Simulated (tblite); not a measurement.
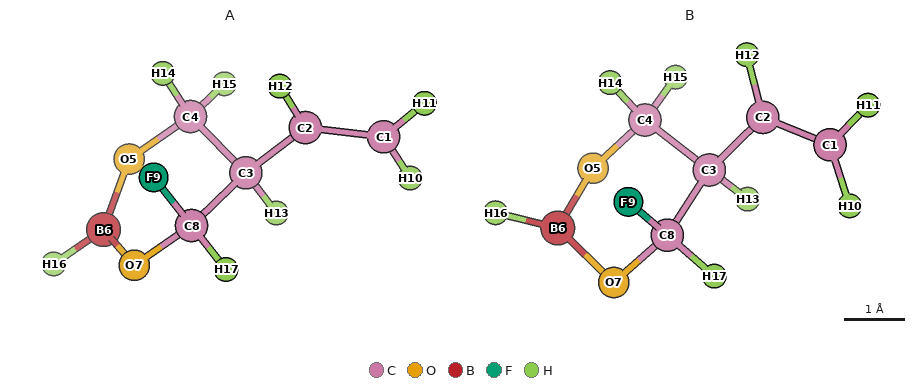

Two geometries of C$_{5}$H$_{8}$BFO$_{2}$, drawn at one scale. One is the start of a relaxation, the other its converged end. Style: ball-and-stick. Shown at a tilt.

Theory: tblite 0.8.0, GFN2-xTB geometry optimisation, gas phase. 

Q: Which geometry has the lower energy?

A: Structure A is the relaxed one. The atom that moves furthest after the best rigid fit is H16 (1.55 Å). By element the largest moves are H 1.55 Å, O 0.52 Å, C 0.50 Å, F 0.49 Å, B 0.19 Å. Some distances before and after: O5–B6 1.480 → 1.339 Å, B6–O7 1.470 → 1.371 Å, O7–C8 1.416 → 1.375 Å, C2–C3 1.524 → 1.496 Å. Among the angles between lasting bonds that change: C4–O5–B6 106.6° → 120.5°, B6–O7–C8 107.7° → 119.2°, O5–B6–O7 116.7° → 123.5°. Groups turn about C2–C3 by about 50°. After 111 geometry steps the energy has fallen by 1.785 eV. Cost: 0.52 s on 1 thread of Arm Neoverse V2, with other jobs on the host.
